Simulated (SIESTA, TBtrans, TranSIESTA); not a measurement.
# 4 layers of Pt in Ni(111), on the host's in-plane sites: electron transport, part 2 of 4

How much does the conductance of 4 layers of Pt in Ni(111), on the host's in-plane sites change when one lead's moments are turned? The current runs along the third cell vector; the first and last atoms are layers of the leads.

SIESTA 5.4.2, TranSIESTA 5.4.2 and TBtrans 5.4.2; PBE, numerical atomic orbitals (SZP), PseudoDojo norm-conserving files converted to PSML; Green functions with half-infinite leads (the session's first sound run).

So far. Step 2 (One principal layer of the lead): SIESTA lists orbital radii in bohr. The longest on the lead's atoms, 6.17 bohr, is 3.26 Å, so two such orbitals overlap up to 6.53 Å; the nearest atoms of layers two apart are 14.30 Å apart. The projectors of the pseudopotentials let the Hamiltonian reach a little farther than the overlap.

## (3) The junction at zero bias, case parallel

This step: PBE, numerical atomic orbitals (SZP), PseudoDojo norm-conserving files converted to PSML; open system by non-equilibrium Green functions (TranSIESTA 5.4.2).

The scattering region is made self-consistent with the leads attached; the density comes from a contour in the complex plane, and the charge is free to flow in or out.

DEV.fdf

```
SystemLabel DEV
NumberOfAtoms 24
NumberOfSpecies 2
%block ChemicalSpeciesLabel
  1 28 Ni
  2 78 Pt
%endblock ChemicalSpeciesLabel
LatticeConstant 1.0 Ang
%block LatticeVectors
  2.489016 0.000000 0.000000
  1.244508 2.155551 0.000000
  0.000000 0.000000 52.307795
%endblock LatticeVectors
AtomicCoordinatesFormat Ang
%block AtomicCoordinatesAndAtomicSpecies
  0.000000 0.000000 1.016136 1
  1.244508 0.718517 3.048409 1
  2.489016 1.437034 5.080682 1
  0.000000 0.000000 7.112955 1
  1.244508 0.718517 9.145228 1
  2.489016 1.437034 11.177501 1
  0.000000 0.000000 13.209774 1
  1.244508 0.718517 15.242047 1
  2.489016 1.437034 17.274320 1
  0.000000 0.000000 19.748249 2
  1.244508 0.718517 22.663833 2
  2.489016 1.437034 25.579417 2
  0.000000 0.000000 28.495001 2
  1.244508 0.718517 30.968929 1
  2.489016 1.437034 33.001202 1
  0.000000 0.000000 35.033475 1
  1.244508 0.718517 37.065748 1
  2.489016 1.437034 39.098021 1
  0.000000 0.000000 41.130294 1
  1.244508 0.718517 43.162567 1
  2.489016 1.437034 45.194840 1
  0.000000 0.000000 47.227113 1
  1.244508 0.718517 49.259386 1
  2.489016 1.437034 51.291659 1
%endblock AtomicCoordinatesAndAtomicSpecies
%block DM.InitSpin
  1 0.70
  2 0.70
  3 0.70
  4 0.70
  5 0.70
  6 0.70
  7 0.70
  8 0.70
  9 0.70
  14 0.70
  15 0.70
  16 0.70
  17 0.70
  18 0.70
  19 0.70
  20 0.70
  21 0.70
  22 0.70
  23 0.70
  24 0.70
%endblock DM.InitSpin
XC.Functional GGA
XC.Authors PBE
PAO.BasisSize SZP
PAO.EnergyShift 0.01 Ry
PAO.SplitNorm 0.15
Mesh.Cutoff 300 Ry
ElectronicTemperature 300 K
Spin polarized
MaxSCFIterations 200
SCF.MustConverge true
SCF.DM.Tolerance 0.002
SCF.H.Tolerance 0.03 eV
TS.SCF.DM.Tolerance 0.0001
TS.SCF.H.Tolerance 2.205e-04 Ry
SCF.Mixer.Method Pulay
SCF.Mixer.Weight 0.05
SCF.Mixer.History 10
WriteMullikenPop 1
%block kgrid.MonkhorstPack
  10 0 0 0.0
  0 10 0 0.0
  0 0 2 0.0
%endblock kgrid.MonkhorstPack
%block TS.Elecs
  Left
  Right
%endblock TS.Elecs
%block TS.Elec.Left
  HS ELEC.TSHS
  DM-init bulk
  chemical-potential Left
  semi-inf-direction -A3
  electrode-position 1
  bulk true
  Eta 0.0001 eV
  Out-of-core true
  tbt.Out-of-core false
%endblock TS.Elec.Left
%block TS.Elec.Right
  HS ELEC.TSHS
  DM-init bulk
  chemical-potential Right
  semi-inf-direction +A3
  electrode-position end -1
  bulk true
  Eta 0.0001 eV
  Out-of-core true
  tbt.Out-of-core false
%endblock TS.Elec.Right
%block TS.ChemPots
  Left
  Right
%endblock TS.ChemPots
%block TS.ChemPot.Left
  mu V/2
  contour.eq
    begin
      C-Left
      T-Left
    end
%endblock TS.ChemPot.Left
%block TS.Contour.C-Left
  part circle
  from -130.0 eV + V/2 to -10 kT + V/2
  points 40
  method g-legendre
%endblock TS.Contour.C-Left
%block TS.Contour.T-Left
  part tail
  from prev to inf
  points 10
  method g-fermi
%endblock TS.Contour.T-Left
%block TS.ChemPot.Right
  mu -V/2
  contour.eq
    begin
      C-Right
      T-Right
    end
%endblock TS.ChemPot.Right
%block TS.Contour.C-Right
  part circle
  from -130.0 eV - V/2 to -10 kT - V/2
  points 40
  method g-legendre
%endblock TS.Contour.C-Right
%block TS.Contour.T-Right
  part tail
  from prev to inf
  points 10
  method g-fermi
%endblock TS.Contour.T-Right
TS.Elecs.Neglect.Principal true
TS.Contours.Eq.Pole 2.5 eV
%block TS.Contours.nEq
  neq
%endblock TS.Contours.nEq
%block TS.Contour.nEq.neq
  part line
  from -|V|/2 - 5 kT to |V|/2 + 5 kT
  delta 0.02 eV
  method mid-rule
%endblock TS.Contour.nEq.neq
Diag.ParallelOverK true
SaveElectrostaticPotential true
DM.UseSaveDM true
SolutionMethod transiesta
TS.Voltage 0 eV
TS.SCF.dQ.Converge false
TS.Contours.nEq.Eta 0.005 eV
```

Started as:

```
> OMP_NUM_THREADS=1 mpirun -n 4 siesta DEV.fdf > parallel.scf0.out
```

Output:

```text
[set-up: chosen lines alone; mixer, timer, moment and ruler lines and repeats of a warning are left out throughout]
                           *  WELCOME TO SIESTA  *
reinit: Reading from file DEV.fdf
reinit: System Label: DEV
Semicore shell(s) with  8 electrons included in the valence for Ni
Semicore shell(s) with  8 electrons included in the valence for Pt
# WARNING: This information might be incomplete!
siesta: System type = bulk
initatomlists: Number of atoms, orbitals, and projectors:     24   312   488
redata: Spin configuration                          = collinear
redata: Mesh Cutoff                                 =   300.0000 Ry
redata: Max. number of SCF Iter                     =      200
Total number of electrons:   432.000000
siesta: k-grid: Number of k-points = 116
Electrode: Left has very few k-points in the semi-infinite direction, at least 20 is recommended.
ts: Voltage                                         =    0.0000 Volts
ts: Electronic temperature                          =  300.000000 K
ts: Solution method                                 =    BTD
ts:           >> Electrodes <<
ts: >> Left
ts:   Semi-infinite direction for electrode         = negative wrt. E3
ts:   Chemical shift                                =    0.000000 eV
ts:   Electronic temperature                        =  300.000000 K
ts:   Bulk H, S in electrode region                 =    T
ts: >> Right
ts:   Semi-infinite direction for electrode         = positive wrt. E3
ts:   Chemical shift                                =    0.000000 eV
ts:   Electronic temperature                        =  300.000000 K
ts:   Bulk H, S in electrode region                 =    T
ts:            >> Residual contour <<
ts:    Number of poles                              =   16
ts:          >> Equilibrium contour <<
 Left principal cell is perfect!
 Right principal cell is perfect!
Attempting to read DM, EDM from TSDE file... Failed...
Attempting to read DM from file... Failed...
transiesta: Initialization run using siesta
InitMesh: MESH = 24 x 24 x 576 = 331776
InitMesh: Mesh cutoff (required, used) =   300.000   335.131 Ry
[...]
iscf     Eharris(eV)        E_KS(eV)     FreeEng(eV)     dDmax    Ef(eV) dHmax(eV)
   scf:    1   -97283.758212  -102749.149048  -102749.253276  0.908034 -0.750852**********
   scf:    2  1678231.417995   467757.032924   467757.014648 19.744139-11.666049**********
   scf:    3   -56354.631870   -59568.318210   -59568.356437 18.170728  3.483873**********
   scf:    4   -90553.749378   -99949.063979   -99949.121270  3.844938 -1.259914**********
   scf:    5   -62432.504732   -93904.568288   -93904.650364  0.639058 -1.562757**********
   scf:    6  -105896.814152  -100882.349270  -100882.436045  0.174432 -1.618176**********
   scf:    7  -104646.700323  -103071.378460  -103071.453891  0.109374 -1.534102**********
   scf:    8  -105883.550481  -105319.629963  -105319.700327  0.226310 -1.360547203.256081
   scf:    9  -105252.658797  -105292.400001  -105292.466416  0.054841 -1.407299267.846625
   scf:   10  -104945.610509  -105149.573070  -105149.638298  0.088316 -1.487353424.158208
   scf:   11   -94675.733563  -102497.156594  -102497.257059  0.371272 -1.616466**********
   scf:   12  -106354.846666  -105294.594581  -105294.690515  0.232333 -1.692314355.322629
[... 103 further cycles ...]
ts-scf:   15  -122758.645697  -122758.661250  -122758.661250  0.000146 -3.495469  0.088345
ts-q:         D        E1        C1        E2        C2         dQ    Qup-Qdn
ts-q:   215.813   107.812     0.187   107.812     0.188 -0.724E-03  0.150E+02
ts-scf:   16  -122758.671370  -122758.666450  -122758.666450  0.000200 -3.495469  0.063316
ts-q:   215.812   107.812     0.188   107.812     0.188 -0.805E-04  0.150E+02
ts-scf:   17  -122758.699410  -122758.682686  -122758.682686  0.000337 -3.495469  0.034664
ts-q:   215.812   107.812     0.188   107.812     0.188 -0.374E-03  0.150E+02
ts-scf:   18  -122758.686622  -122758.684771  -122758.684771  0.000074 -3.495469  0.034136
ts-q:   215.812   107.812     0.188   107.812     0.188 -0.367E-03  0.150E+02
ts-scf:   19  -122758.684953  -122758.684859  -122758.684859  0.000004 -3.495469  0.032196
ts-q:   215.812   107.812     0.188   107.812     0.188 -0.268E-03  0.150E+02
ts-scf:   20  -122758.686862  -122758.685822  -122758.685822  0.000032 -3.495469  0.023832
ts-q:   215.812   107.812     0.188   107.812     0.188 -0.243E-03  0.150E+02
ts-scf:   21  -122758.689224  -122758.687513  -122758.687513  0.000046 -3.495469  0.020406
ts-q:   215.813   107.812     0.188   107.812     0.188  0.841E-04  0.150E+02
ts-scf:   22  -122758.696827  -122758.692045  -122758.692045  0.000136 -3.495469  0.018444
ts-q:   215.812   107.812     0.188   107.812     0.188 -0.155E-05  0.150E+02
ts-scf:   23  -122758.690766  -122758.691440  -122758.691440  0.000021 -3.495469  0.004243
ts-q:   215.812   107.812     0.188   107.812     0.188  0.565E-04  0.150E+02
ts-scf:   24  -122758.693621  -122758.692508  -122758.692508  0.000039 -3.495469  0.004280
ts-q:   215.813   107.812     0.188   107.812     0.188  0.574E-04  0.150E+02
ts-scf:   25  -122758.691886  -122758.692197  -122758.692197  0.000006 -3.495469  0.003335
ts-q:   215.812   107.812     0.188   107.812     0.188  0.304E-04  0.150E+02
ts-scf:   26  -122758.692503  -122758.692360  -122758.692360  0.000047 -3.495469  0.002306
SCF Convergence by DM+H criterion
max |DM_out - DM_in|         :     0.0000469094
max |H_out - H_in|      (eV) :     0.0023064288
     Q(TS) - Q(dev)          :     0.0000303588
SCF cycle converged after 26 iterations
[...]
siesta: E_KS(eV) =          -105484.2162
[...]
Max    0.757888    constrained
[...]
Max    0.757888    constrained
[...]
transiesta: Charge distribution, target =    432.00000
Total charge                  [Q]  :    223.50028    208.49975    432.00003
Device                        [D]  :    111.06793    104.74455
Left                          [E1] :    56.06777     51.74435
Left                 / device [C1] :     0.09943      0.08825
Right                         [E2] :    56.06777     51.74435
Right                / device [C2] :     0.09860      0.08916
Other                         [O]  :      0.09879      0.08909
Excess charge                [dQ]  :  3.03588E-05
[...]
siesta: Final energy (eV):
siesta:  Band Struct. =  -15926.799731
siesta:       Kinetic =   47523.026871
siesta:       Hartree =   70790.507998
siesta:         Edftu =       0.000000
siesta:       Eso     =       0.000000
siesta:    Ext. field =       0.000000
siesta:         Exch. =  -13538.534456
siesta:         Corr. =    -760.209529
siesta:     Bulk bias =       0.000000
siesta:   Exch.-corr. =  -14298.743985
siesta:  Ion-electron = -191030.100468
siesta:       Ion-ion =  -18468.906611
siesta:       Ekinion =       0.000000
siesta: D3 dispersion =       0.000000
siesta:         Total = -105484.216195
ts:         E-dN  =       0.000000
ts:     Band Stru =   -7834.639510
ts:       Kinetic =   21460.195192
ts:      Ion-elec = -182241.744954
ts:         Total = -122758.692360
siesta:         Fermi =      -3.495469
siesta: Atomic forces (eV/Ang):
siesta:      1   -0.000000    0.000000    0.008719
siesta:      2   -0.000000   -0.000000   -0.000228
siesta:      3    0.000000    0.000000   -0.015259
siesta:      4   -0.000000    0.000000    0.000198
siesta:      5   -0.000001   -0.000001   -0.016984
siesta:      6   -0.000007   -0.000004    0.093308
siesta:      7    0.000007    0.000004   -0.001728
siesta:      8   -0.000005   -0.000003    0.102147
siesta:      9   -0.000080   -0.000046    0.746374
siesta:     10   -0.000013   -0.000008   -0.224279
siesta:     11   -0.000017   -0.000010    0.010662
siesta:     12    0.000017    0.000010   -0.015589
siesta:     13    0.000013    0.000008    0.222004
siesta:     14    0.000080    0.000046   -0.757888
siesta:     15    0.000006    0.000004   -0.111495
siesta:     16   -0.000007   -0.000004   -0.019705
siesta:     17   -0.000005   -0.000003    0.009906
siesta:     18    0.000005    0.000003   -0.004776
siesta:     19    0.000007    0.000004   -0.060538
siesta:     20   -0.000000   -0.000000    0.002713
siesta:     21    0.000000   -0.000000   -0.000218
siesta:     22   -0.000000    0.000000    0.015289
siesta:     23    0.000000    0.000000    0.000256
siesta:     24    0.000000    0.000000   -0.008694
siesta: ----------------------------------------
siesta:    Tot    0.000000    0.000000   -0.025808
[...]
WARNING: BASIS_ENTHALPY and BASIS_HARRIS_ENTHALPY files are deprecated. They will be removed in future releases.
[...]
Mulliken Atomic Populations:
Atom #   charge [q] valence [e]      Sz [e]  Species
     1     0.000026   17.999974    0.722197  Ni
     2    -0.000047   18.000047    0.722166  Ni
     3     0.000021   17.999979    0.722193  Ni
     4     0.000021   17.999979    0.722193  Ni
     5    -0.000057   18.000057    0.722158  Ni
     6     0.000137   17.999863    0.722942  Ni
     7    -0.008490   18.008490    0.725760  Ni
     8    -0.055253   18.055253    0.754486  Ni
     9     0.133272   17.866728    0.843686  Ni
    10    -0.070097   18.070097    0.102380  Pt
    11     0.000443   17.999557    0.021492  Pt
    12     0.000457   17.999543    0.021489  Pt
    13    -0.070086   18.070086    0.102393  Pt
    14     0.133335   17.866665    0.843727  Ni
    15    -0.055058   18.055058    0.754572  Ni
    16    -0.006517   18.006517    0.725469  Ni
    17    -0.001611   18.001611    0.720057  Ni
    18    -0.000590   18.000590    0.718180  Ni
    19     0.000108   17.999892    0.722067  Ni
    20    -0.000067   18.000067    0.722170  Ni
    21     0.000021   17.999979    0.722193  Ni
    22     0.000021   17.999979    0.722193  Ni
    23    -0.000048   18.000048    0.722165  Ni
    24     0.000026   17.999974    0.722197  Ni
-------------------------------------------
 Total    -0.000030               15.000524
[...]
Job completed
Job completed
```

Run time: 21 min. Hardware: 4 MPI ranks of Arm Neoverse V1, shared host; peak memory 0.96 GiB.

Numbers from this step:

* orbitals: 312
* excess charge of the open region: 3.04e-5 e

Mulliken moment by atom:

```
atom  Mulliken moment (μB)
 Ni1                 0.722
 Ni2                 0.722
 Ni3                 0.722
 Ni4                 0.722
 Ni5                 0.722
 Ni6                 0.723
 Ni7                 0.726
 Ni8                 0.755
 Ni9                 0.843
Pt10                 0.102
Pt11                 0.022
Pt12                 0.022
Pt13                 0.102
Ni14                 0.844
Ni15                 0.755
Ni16                 0.725
Ni17                 0.720
Ni18                 0.718
Ni19                 0.722
Ni20                 0.722
Ni21                 0.722
Ni22                 0.722
Ni23                 0.722
Ni24                 0.722
```

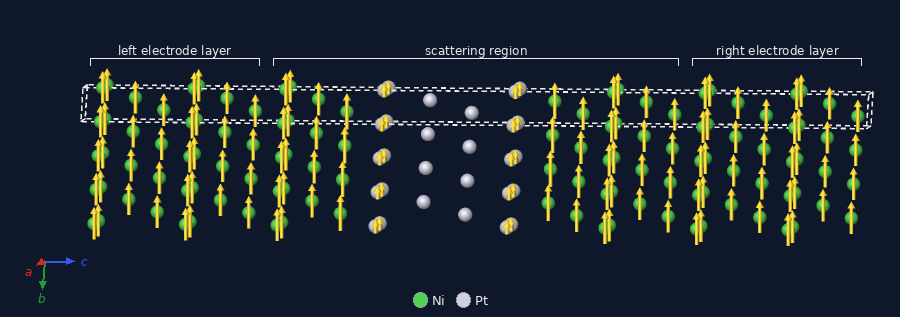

Mulliken moment as arrows, the longest 0.844 μB. Up and down stand for the sign. Arrows give size and sign along the axis of quantisation, drawn up and down the page. Each arrow also spans its atom, so small moments look longer than they are. 1×4×1 cells are drawn. Some periodic images of atoms are drawn too.

The open region is not held to a fixed charge; it ends 3.0e-5 electron over neutrality, which is small.

(Continued in part 3 of 4.)

[Logs are printed without paths, hosts, clocks, repeated set-up lines and the standing remarks that a program may print on its own settings, such as how far it seeks lower states.]

[Hosts, paths, dates, database ids (printed as entryN), source tags and the programs' standing remarks are cut or masked in the printed files.]

[The hand estimate by Mott's formula is printed only where it lies within 25 % of the full integral.]
